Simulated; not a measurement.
# Be2Cd2O: a trial structure relaxed, part 2 of 3

Aim: relax a trial structure of Be2Cd2O and see where it ends.

DFT PBE, scalar-relativistic, plane waves, PAW. The steps go on from the part before.

## (4) A loose first relaxation

input.yaml

```yaml
crystal:
  lattice:
    - [4.24891396, 0.0, 0.0]
    - [-2.12445698, 3.67966743, 0.0]
    - [0.0, 0.0, 5.12671915]
  atoms:
    - { symbol: Be, position: [0.33333333, 0.66666667, 0.0] }
    - { symbol: Be, position: [0.0, 0.0, 0.5] }
    - { symbol: Cd, position: [0.66666667, 0.33333333, 0.5] }
    - { symbol: Cd, position: [0.66666667, 0.33333333, 0.0] }
    - { symbol: O, position: [0.33333333, 0.66666667, 0.5] }
basis:
  ecutwfc: 420
kpoints:
  mp_grid: { grid: [6, 6, 4] }
hamiltonian:
  xc: pbe
scf:
  occupations: { method: gaussian, width: 0.1 }
  lower_state_search: "off"
output:
  forces: true
  stress: true
  eigenvalues: true
relax:
  adjacent_minimum: "off"
  f_tol: 0.04
  max_steps: 70
  cell: { stress_tol: 0.4 }
```

Command:

```
> dft run input.yaml --threads 1 --pin off --max-ram 2560MiB --backend cpu --events-out ev --progress --plain --runs-dir out
```

The program printed:

```text
Warning: RAYON_NUM_THREADS=1 ignored (pool sized by the plan → 1); use --threads N
Engine: dft, x86_64-unknown-linux-gnu
Pseudopotentials: kind: paw
Pseudopotential: Be, paw, valence charge 2, recommended cutoff 420 eV (normal), Be.paw
Pseudopotential: Cd, paw, valence charge 20, recommended cutoff 420 eV (normal), Cd.paw
Pseudopotential: O, paw, valence charge 6, recommended cutoff 420 eV (normal), O.paw
Functional definition: PBE
  parameter kappa = 0.804
  parameter beta = 0.06672455060314922
  exchange = pbe_x(kappa = kappa, mu = beta*pi^2/3)
  correlation = pbe_c(beta = beta)
Crystal: 5 atoms, lattice volume = 80.154 Å³
Basis set: ecut = 420 eV, 1559 PW (Γ), exchange–correlation on 60×60×72 points (8 copies of the dense FFT grid, shifted against one another)
Bands: 30, of which v1, the nominal top of the filled ones, is band 25 counted from 1 (24 counted from 0)
Symmetry: 12 space group operations
Space group: P-6m2 (ITA 187), of the structure as read, at distance tolerance 4.3e-5 Å
k-points: 21 of 144 (time reversal used)
Non-local potential: Be, projectors of the file, l = 0: 2, l = 1: 2, l = 2: 1
Non-local potential: Cd, projectors of the file, l = 0: 3, l = 1: 2, l = 2: 2, l = 3: 1
Non-local potential: O, projectors of the file, l = 0: 2, l = 1: 2, l = 2: 1
PAW form: soft (Blöchl's): semilocal exchange-correlation on the pseudo side does not see the compensation charge
PAW one-centre angular grid: Be, 110 points (default); XC on 64 Gauss nodes
PAW one-centre angular grid: Cd, 590 points (default); XC on 64 Gauss nodes
PAW one-centre angular grid: O, 110 points (default); XC on 64 Gauss nodes
Initial density: superposition of atomic densities (neutral atoms: chi_scale 0, normalization atom), corrected by the library's trained network
Initial wavefunctions: pseudopotential atomic-orbital guess
Functional: x = pbe(κ = 0.804, μ = 0.2195149727645171), c = pbe(β = 0.06672455060314922)
SCF iter   1: F=—  HF=-17255.499783 eV  |F-HF|=—  |Δ(HF+E_count)|=         —  Δρ=5.74e-3  dr2=6.44e-2  ethr=1.77e-3  ⟨swp⟩=5.9  Hψ=2544  notcnv=0
preconditioner: auto → Kerker (q_TF=auto, 2.522 Å⁻¹)  [metal: Δε(μ)=0.072 eV  Ē_g=9.976 eV  σ=0.100 eV  W_gap=0.38  n_scr=22 (ndim 8)  ℏωp=24.2 eV  f_vac=0.000  D(μ)=2.25/eV (n_scr^D=20)]
SCF iter   2: F=—  HF=-17255.492388 eV  |F-HF|=—  |Δ(HF+E_count)|=   7.39e-3  Δρ=3.35e-3  dr2=2.57e-2  ethr=1.29e-4  ⟨swp⟩=1.0  Hψ=798  notcnv=0
SCF iter   3: F=—  HF=-17255.488039 eV  |F-HF|=—  |Δ(HF+E_count)|=   4.35e-3  Δρ=9.97e-4  dr2=1.03e-3  ethr=5.15e-5  ⟨swp⟩=2.0  Hψ=676  notcnv=0
SCF iter   4: F=—  HF=-17255.487970 eV  |F-HF|=—  |Δ(HF+E_count)|=   6.86e-5  Δρ=3.68e-4  dr2=1.66e-4  ethr=2.07e-6  ⟨swp⟩=2.0  Hψ=773  notcnv=0
SCF iter   5: F=—  HF=-17255.487981 eV  |F-HF|=—  |Δ(HF+E_count)|=   1.05e-5  Δρ=1.40e-4  dr2=2.61e-5  ethr=3.33e-7  ⟨swp⟩=2.0  Hψ=737  notcnv=0
SCF iter   6: F=—  HF=-17255.487973 eV  |F-HF|=—  |Δ(HF+E_count)|=   7.87e-6  Δρ=6.19e-5  dr2=4.02e-6  ethr=5.21e-8  ⟨swp⟩=2.6  Hψ=974  notcnv=0
SCF iter   7: F=—  HF=-17255.487972 eV  |F-HF|=—  |Δ(HF+E_count)|=   7.71e-7  Δρ=2.00e-5  dr2=4.85e-7  ethr=8.04e-9  ⟨swp⟩=2.0  Hψ=1009  notcnv=0
SCF iter   8: F=-17255.487972 eV  HF=-17255.487972 eV  |F-HF|=1.94e-9  |Δ(HF+E_count)|=   4.38e-9  Δρ=4.31e-6  dr2=2.09e-8  ethr=2.00e-10  ⟨swp⟩=5.7  Hψ=2159  notcnv=0
SCF 1 converged in 8 iterations: F = -17255.487972 eV  dr2 = 2.09e-8
relax step   1: F+E_penalty+E_count = -17255.48797224 eV  Δ(F+E_penalty+E_count) = +0.000e0 eV  max|allowed force component| = 1.490e-16 eV/Å  Δτ_max = 0.0000 Å  P = +4.337 GPa  Ω = 80.154 Å³  (8 SCF iters, dr2 threshold 1.00e-7 eV, accepted)
Crystal: 5 atoms, lattice volume = 84.033 Å³
Basis set: ecut = 420 eV, 1619 PW (Γ), exchange–correlation on 60×60×72 points (8 copies of the dense FFT grid, shifted against one another)
Initial density: handed on by an earlier stage of this run
Initial wavefunctions: those handed on with the density
iter 1 solved again at ethr=4.88e-5 eV; its pass at ethr=3.10e-3 eV (dr2=2.44e-2 eV) is discarded
SCF iter   1: F=—  HF=-17255.715994 eV  |F-HF|=—  |Δ(HF+E_count)|=         —  Δρ=4.95e-3  dr2=2.49e-2  ethr=4.88e-5  ⟨swp⟩=1.0  Hψ=3156  notcnv=0
preconditioner: auto → Kerker (q_TF=auto, 2.502 Å⁻¹)  [metal: Δε(μ)=0.087 eV  Ē_g=9.795 eV  σ=0.100 eV  W_gap=0.44  n_scr=22 (ndim 8)  ℏωp=23.6 eV  f_vac=0.000  D(μ)=3.04/eV (n_scr^D=22)]
SCF iter   2: F=—  HF=-17255.712896 eV  |F-HF|=—  |Δ(HF+E_count)|=   3.10e-3  Δρ=2.67e-3  dr2=8.89e-3  ethr=4.88e-5  ⟨swp⟩=1.0  Hψ=631  notcnv=0
SCF iter   3: F=—  HF=-17255.711063 eV  |F-HF|=—  |Δ(HF+E_count)|=   1.83e-3  Δρ=4.64e-4  dr2=3.67e-4  ethr=1.78e-5  ⟨swp⟩=2.0  Hψ=711  notcnv=0
SCF iter   4: F=—  HF=-17255.711149 eV  |F-HF|=—  |Δ(HF+E_count)|=   8.59e-5  Δρ=1.91e-4  dr2=5.69e-5  ethr=7.34e-7  ⟨swp⟩=2.0  Hψ=932  notcnv=0
SCF iter   5: F=—  HF=-17255.711139 eV  |F-HF|=—  |Δ(HF+E_count)|=   1.02e-5  Δρ=6.91e-5  dr2=7.11e-6  ethr=1.14e-7  ⟨swp⟩=2.0  Hψ=930  notcnv=0
SCF iter   6: F=—  HF=-17255.711138 eV  |F-HF|=—  |Δ(HF+E_count)|=   7.89e-7  Δρ=1.82e-5  dr2=6.50e-7  ethr=1.42e-8  ⟨swp⟩=2.5  Hψ=921  notcnv=0
SCF iter   7: F=-17255.711138 eV  HF=-17255.711138 eV  |F-HF|=1.91e-8  |Δ(HF+E_count)|=   2.67e-8  Δρ=7.12e-6  dr2=6.89e-8  ethr=1.00e-9  ⟨swp⟩=4.5  Hψ=2043  notcnv=0
SCF 2 converged in 7 iterations: F = -17255.711138 eV  dr2 = 6.89e-8
relax step   2: F+E_penalty+E_count = -17255.71113784 eV  Δ(F+E_penalty+E_count) = -2.232e-1 eV  max|allowed force component| = 2.739e-16 eV/Å  Δτ_max = 0.0000 Å  P = +1.098 GPa  Ω = 84.033 Å³  energy of the carried Pulay correction = -4.899e-3 eV  (7 SCF iters, dr2 threshold 5.00e-7 eV, accepted)
Crystal: 5 atoms, lattice volume = 85.675 Å³
Basis set: ecut = 420 eV, 1657 PW (Γ), exchange–correlation on 60×60×72 points (8 copies of the dense FFT grid, shifted against one another)
iter 1 solved again at ethr=3.12e-5 eV; its pass at ethr=3.10e-3 eV (dr2=1.56e-2 eV) is discarded
SCF iter   1: F=—  HF=-17255.819237 eV  |F-HF|=—  |Δ(HF+E_count)|=         —  Δρ=4.15e-3  dr2=1.58e-2  ethr=3.12e-5  ⟨swp⟩=1.7  Hψ=3212  notcnv=0
preconditioner: auto → Kerker (q_TF=auto, 2.494 Å⁻¹)  [metal: Δε(μ)=0.018 eV  Ē_g=9.719 eV  σ=0.100 eV  W_gap=0.10  n_scr=22 (ndim 8)  ℏωp=23.4 eV  f_vac=0.000  D(μ)=3.82/eV (n_scr^D=34)]
SCF iter   2: F=—  HF=-17255.816702 eV  |F-HF|=—  |Δ(HF+E_count)|=   2.54e-3  Δρ=2.37e-3  dr2=5.96e-3  ethr=3.12e-5  ⟨swp⟩=1.0  Hψ=630  notcnv=0
SCF iter   3: F=—  HF=-17255.815241 eV  |F-HF|=—  |Δ(HF+E_count)|=   1.46e-3  Δρ=2.65e-4  dr2=8.64e-5  ethr=1.19e-5  ⟨swp⟩=2.0  Hψ=741  notcnv=0
SCF iter   4: F=—  HF=-17255.815721 eV  |F-HF|=—  |Δ(HF+E_count)|=   4.80e-4  Δρ=1.09e-4  dr2=1.31e-5  ethr=1.73e-7  ⟨swp⟩=2.2  Hψ=942  notcnv=0
SCF iter   5: F=—  HF=-17255.815718 eV  |F-HF|=—  |Δ(HF+E_count)|=   2.80e-6  Δρ=2.67e-5  dr2=1.11e-6  ethr=2.62e-8  ⟨swp⟩=2.0  Hψ=1101  notcnv=0
SCF iter   6: F=-17255.815718 eV  HF=-17255.815718 eV  |F-HF|=1.97e-8  |Δ(HF+E_count)|=   1.49e-7  Δρ=6.34e-6  dr2=4.42e-8  ethr=1.00e-9  ⟨swp⟩=5.0  Hψ=2450  notcnv=0
SCF 3 converged in 6 iterations: F = -17255.815718 eV  dr2 = 4.42e-8
relax step   3: F+E_penalty+E_count = -17255.81571830 eV  Δ(F+E_penalty+E_count) = -1.046e-1 eV  max|allowed force component| = 3.488e-16 eV/Å  Δτ_max = 0.0000 Å  P = +0.559 GPa  Ω = 85.675 Å³  energy of the carried Pulay correction = -7.185e-3 eV  (6 SCF iters, dr2 threshold 5.00e-7 eV, accepted)
[... 11 lines left out ...]
relax step   4: F+E_penalty+E_count = -17255.82947835 eV  Δ(F+E_penalty+E_count) = -1.376e-2 eV  max|allowed force component| = 2.663e-16 eV/Å  Δτ_max = 0.0000 Å  P = -0.246 GPa  Ω = 87.774 Å³  energy of the carried Pulay correction = -9.801e-3 eV  (6 SCF iters, dr2 threshold 5.00e-7 eV, accepted)
[... 12 lines left out ...]
relax step   5: F+E_penalty+E_count = -17255.86719181 eV  Δ(F+E_penalty+E_count) = -3.771e-2 eV  max|allowed force component| = 2.888e-16 eV/Å  Δτ_max = 0.0000 Å  P = +0.283 GPa  Ω = 87.774 Å³  stress off target by 1.03e0 GPa  SCF on the basis re-selected at this cell (its energy is not comparable with the rows above)  (7 SCF iters)
[... 13 lines left out ...]
relax step   6: F+E_penalty+E_count = -17255.87154901 eV  Δ(F+E_penalty+E_count) = -4.357e-3 eV  max|allowed force component| = 2.508e-16 eV/Å  Δτ_max = 0.0000 Å  P = +0.150 GPa  Ω = 88.719 Å³  energy of the carried Pulay correction = -1.231e-3 eV  (6 SCF iters, dr2 threshold 5.00e-7 eV, accepted)
iter 1 solved again at ethr=2.04e-6 eV; its pass at ethr=3.10e-3 eV (dr2=1.02e-3 eV) is discarded
SCF iter   1: F=—  HF=-17255.872838 eV  |F-HF|=—  |Δ(HF+E_count)|=         —  Δρ=9.68e-5  dr2=1.17e-6  ethr=2.04e-6  ⟨swp⟩=2.1  Hψ=3705  notcnv=0
eigensolver tolerance schedule: the retry pair's looser diagonalisation over-reported the residual by 871.14 of it (diagonalisation noise at 1.34 of the residual, at the tolerance the schedule requests for it); recorded, not acted on — ethr = c·dr2/N_el stays at c = 1.0e-1
preconditioner: auto → Kerker (q_TF=auto, 2.480 Å⁻¹)  [metal: Δε(μ)=0.013 eV  Ē_g=9.649 eV  σ=0.100 eV  W_gap=0.07  n_scr=22 (ndim 8)  ℏωp=23.0 eV  f_vac=0.000  D(μ)=4.76/eV (n_scr^D=40)]
SCF iter   2: F=—  HF=-17255.872950 eV  |F-HF|=—  |Δ(HF+E_count)|=   1.12e-4  Δρ=4.86e-5  dr2=2.53e-7  ethr=2.34e-9  ⟨swp⟩=2.0  Hψ=1051  notcnv=0
SCF iter   3: F=—  HF=-17255.872959 eV  |F-HF|=—  |Δ(HF+E_count)|=   9.01e-6  Δρ=6.07e-6  dr2=2.41e-8  ethr=5.06e-10  ⟨swp⟩=2.0  Hψ=986  notcnv=0
SCF iter   4: F=—  HF=-17255.872959 eV  |F-HF|=—  |Δ(HF+E_count)|=   7.67e-8  Δρ=1.62e-6  dr2=6.00e-9  ethr=4.81e-11  ⟨swp⟩=2.0  Hψ=983  notcnv=0
iter 5 did not close the SCF: its close was put off for the readings that it lacked (scf_convergence_deferred on its scf_iter line)
SCF iter   5: F=-17255.872959 eV  HF=-17255.872959 eV  |F-HF|=2.58e-10  |Δ(HF+E_count)|=  6.18e-10  Δρ=8.28e-7  dr2=9.92e-10  ethr=1.20e-11  ⟨swp⟩=2.0  Hψ=847  notcnv=0
SCF iter   6: F=-17255.872959 eV  HF=-17255.872959 eV  |F-HF|=6.55e-11  |Δ(HF+E_count)|=  4.37e-11  Δρ=3.04e-7  dr2=8.07e-11  ethr=1.98e-12  ⟨swp⟩=2.0  Hψ=2112  notcnv=0
SCF 7 converged in 6 iterations: F = -17255.872959 eV  dr2 = 8.07e-11
relax step   7: F+E_penalty+E_count = -17255.87295890 eV  Δ(F+E_penalty+E_count) = -1.410e-3 eV  max|allowed force component| = 2.659e-16 eV/Å  Δτ_max = 0.0000 Å  P = +0.154 GPa  Ω = 88.719 Å³  stress off target by 3.99e-1 GPa  SCF on the basis re-selected at this cell (its energy is not comparable with the rows above)  (6 SCF iters)
basis re-selected at this cell: Δ(F+E_penalty+E_count) = -1.410e-3 eV, ΔP = +0.004 GPa vs the last step (what re-selecting the basis moved, of the pressure what is left beyond the Pulay correction that the steps carried, after the strain that the cell walked since its last selection, with what the two solves' SCF thresholds leave and, on support functions, any second-order correction that the steps lacked; it is no measure of the basis error at this ecutwfc). This SCF's stress stands 3.99e-1 GPa from its target on what of the cell is left free (relax.cell.stress_tol is 4.00e-1 GPa) and its largest allowed force component is 2.66e-16 eV/Å (relax.f_tol is 4.00e-2 eV/Å): within both
SCF converged after 6 iterations
Free energy (F): -17255.872959 eV
Harris-Foulkes:  -17255.872959 eV  (|F-HF|=6.55e-11)
Internal energy: -17255.849142 eV  (E = F + TS)
E sigma→0 (E₀):  -17255.861051 eV
Entropy (-TS):   -0.023816 eV (-4.763 meV/atom)
Fermi energy:    8.315474 eV
--- Per-component energies (eV) ---
  E_band       = -1022.655542
  E_kinetic    = 1210.892117
  E_local      = -8171.737415  (includes V_loc(G=0)·N_el)
  E_nonlocal   = 121.060877
  E_hartree    = 3750.302827
  E_xc         = -462.419616
  E_vxc        = -573.382151  (∫ρ·V_xc dr)
  E_paw        = -8437.617174  (= ΣΔE_a)
  E_vpaw       = -1110.096333  (= ΣTr[D̂ρ^β])
  E_aug_tail   = 0.002279  (compensation charges beyond the density's cutoff)
  E_ewald      = -5266.333037
  E_smearing   = -0.023816  (= −TS)
  E_closure    = 0.000000  (closes the sum)
  Σ components = -17255.872959   (vs F -17255.872959, Δ=0.00e0)
--- Forces (eV/Å), atoms counted from 1 ---
  atom   1  Be     0.00000000    -0.00000000     0.00000000
  atom   2  Be    -0.00000000     0.00000000     0.00000000
  atom   3  Cd     0.00000000    -0.00000000     0.00000000
  atom   4  Cd     0.00000000     0.00000000     0.00000000
  atom   5  O      0.00000000     0.00000000     0.00000000
  max |Σ_I F_I| component: 1.51e-16 eV/Å
--- Stress (GPa, compression-positive) ---
        0.031057      -0.000000       0.000000
       -0.000000       0.031057       0.000000
        0.000000       0.000000       0.398897
  P = ⅓ Tr σ = 0.1537 GPa (1.537 kbar)
--- Band table (eV; the first three rows and the last of 21) ---
  k-point 0: bands = ["-94.9263", "-94.5629", "-55.9820", "-55.9820", "-55.9634", "-55.6167", "-55.5912", "-55.5912", "-9.7372", "-1.3291", "-1.3291", "-1.2910", "-0.8676", "-0.8676", "-0.5798", "-0.5798", "-0.2653", "-0.1981", "-0.1981", "1.7732", "4.0519", "5.1194", "5.1194", "5.7705", "8.2615", "10.3178", "10.3178", "11.5639", "11.5639", "13.0421"]
  k-point 1: bands = ["-94.9263", "-94.5630", "-55.9820", "-55.9820", "-55.9629", "-55.6173", "-55.5912", "-55.5912", "-9.7363", "-1.3263", "-1.3263", "-1.1305", "-0.8107", "-0.8107", "-0.5826", "-0.5826", "-0.3884", "-0.2670", "-0.2670", "1.7931", "3.6814", "5.1255", "5.1255", "5.8116", "9.0060", "10.4415", "10.4415", "11.4843", "11.4843", "12.2528"]
  k-point 2: bands = ["-94.9263", "-94.5630", "-55.9820", "-55.9820", "-55.9623", "-55.6179", "-55.5912", "-55.5912", "-9.7355", "-1.3235", "-1.3235", "-0.8334", "-0.7347", "-0.7347", "-0.6462", "-0.5852", "-0.5852", "-0.3552", "-0.3552", "1.8194", "3.3529", "5.1316", "5.1316", "5.8539", "10.3544", "10.5927", "10.5927", "10.8483", "11.3806", "11.3806"]
  k-point 20: bands = ["-94.9263", "-94.5629", "-55.9824", "-55.9823", "-55.9622", "-55.6179", "-55.5915", "-55.5914", "-9.6019", "-1.0369", "-1.0140", "-0.8493", "-0.8181", "-0.7057", "-0.5349", "-0.5162", "-0.4304", "-0.4202", "-0.4193", "2.2906", "2.7923", "4.7368", "4.9205", "6.8366", "7.3722", "8.4725", "9.1419", "9.3102", "11.7887", "12.1057"]
--- Relaxed structure (5 steps of the walk, 5 accepted, 2 SCFs on fresh bases) ---
  F+E_penalty+E_count = -17255.87295890 eV   max|allowed force component| = 2.659e-16 eV/Å   (the final SCF, on the basis selected at the relaxed cell)
  cell:  # Å, volume = 88.7187 Å³
    - [4.171831255757041, 0.0, 0.0]
    - [-2.0859156278785207, 3.6129118477875335, 0.0]
    - [0.0, 0.0, 5.886144764631327]
  atoms:
    - { symbol: Be, position: [0.33333333333333337, 0.6666666666666667, 0.0] }
    - { symbol: Be, position: [4.068274700873804e-34, -1.1444965864631433e-33, 0.5] }
    - { symbol: Cd, position: [0.6666666666666667, 0.33333333333333337, 0.5] }
    - { symbol: Cd, position: [0.6666666666666667, 0.33333333333333337, 0.0] }
    - { symbol: O, position: [0.33333333333333337, 0.6666666666666667, 0.5] }
```

It took 26 s on 1 thread of AMD EPYC 7R43 (Zen 3), shared host; peak memory 0.41 GiB.

Step by step:

| step | E - E(step 1) (eV/cell) | largest force component (eV/Å) | pressure (GPa) | volume (Å³) |
| --- | --- | --- | --- | --- |
| 1 | 0.0000 | 0.0000 | 4.34 | 80.15 |
| 2 | -0.2232 | 0.0000 | 1.10 | 84.03 |
| 3 | -0.3277 | 0.0000 | 0.56 | 85.68 |
| 4 | -0.3415 | 0.0000 | -0.25 | 87.77 |
| 5 | -0.3792 | 0.0000 | 0.28 | 87.77 |
| 6 | -0.3836 | 0.0000 | 0.15 | 88.72 |
| 7 | -0.3850 | 0.0000 | 0.15 | 88.72 |

Step 1 is the start. Steps 5, 7 each repeat the geometry before them on a plane-wave basis chosen anew, so the energy can jump there without any move.

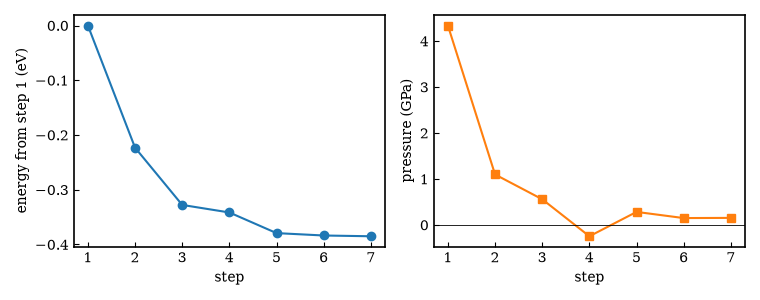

Energy and pressure along the relaxation.

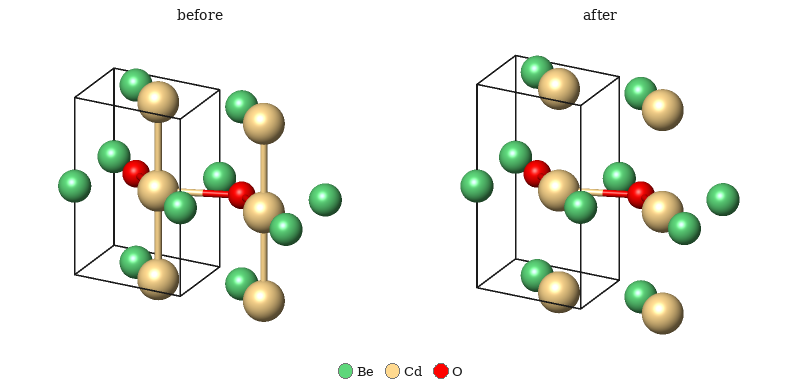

The structure before (left) and after (right) the relaxation, drawn at the same scale.

|  | before | after | change |
| --- | --- | --- | --- |
| a (Å) | 4.249 | 4.172 | -1.8 % |
| b (Å) | 4.249 | 4.172 | -1.8 % |
| c (Å) | 5.127 | 5.886 | +14.8 % |
| volume (Å³/atom) | 16.03 | 17.74 | +10.7 % |
| shortest distance (Å) | 2.453 | 2.409 | -1.8 % |
| space group (0.01 Å) | P-6m2 | P-6m2 | same |

Forces and stress were held to the start's 12 operations: a distortion of lower symmetry was not tested.

(Continued in part 3 of 3.)
